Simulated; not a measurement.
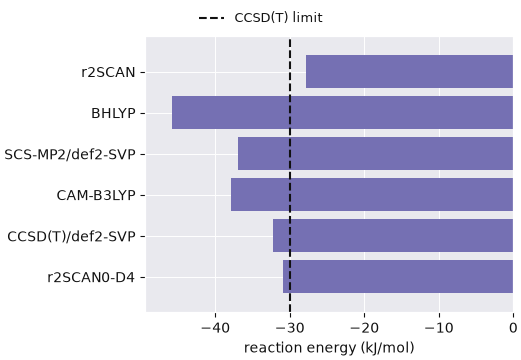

Electronic reaction energy of CH₆BClSi (B[SiH2]CCl) + BSnNH₆ (N[BH][SnH3]) → CH₇ClSiSn (ClC[SiH2][SnH3]) + B₂NH₅ (BBN) (SMILES in brackets) at several levels (functionals in def2-TZVPP unless a basis is named), isolated molecules at PBE0-D4 triple-zeta geometries, minima by their frequencies, no zero-point or thermal terms. The line is frozen-core CCSD(T) at the basis limit (MP2 extrapolated from triple and quadruple zeta, plus CCSD(T) less MP2 in a smaller set). No dispersion term is added to r2SCAN, BHLYP and CAM-B3LYP. The distance of SCS-MP2/def2-SVP and CCSD(T)/def2-SVP to the limit includes basis error. Core potentials past Kr.

**What range do the values span, the line included?**

From −45.8 kJ/mol (BHLYP) to −27.8 kJ/mol (r2SCAN).

**Give the values.**

```
           level  kJ/mol  less CCSD(T) limit
          r2SCAN   −27.8                 2.1
           BHLYP   −45.8               −15.9
SCS-MP2/def2-SVP   −37.0                −7.1
       CAM-B3LYP   −37.9                −8.0
CCSD(T)/def2-SVP   −32.2                −2.3
      r2SCAN0-D4   −30.9                −1.0
   CCSD(T) limit   −29.9                 0.0
```

Known limits of this run: outer-core shells are correlated without core-valence functions, which makes the correlated values less sure; spin-orbit coupling is left out, and with Sn it can shift these values; one conformer of each flexible molecule.
